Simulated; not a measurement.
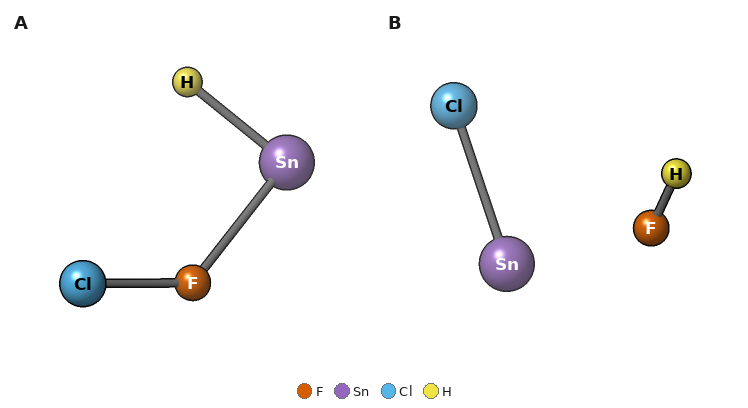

2 stationary structures of one formula. State: charge +1, singlet. Geometries: PBE0-D4/def2-TZVP. Electronic energies: RHF-CCSD(T) (frozen core)/def2-TZVPP, without zero-point energy. No frequency run is at hand to confirm each as a minimum.

Question: Rank them by energy, lowest first.

Answer: B is lowest (Cs); A lies 472.2 kJ/mol above it.

Of two timed runs behind this (CCSD(T)/def2-TZVPP; inputs of 4 atoms), the shorter took 9.5 s of wall time and the longer 27 s, on 2 threads of AMD EPYC 7R43. The hosts were shared with other jobs. The program was a development build.
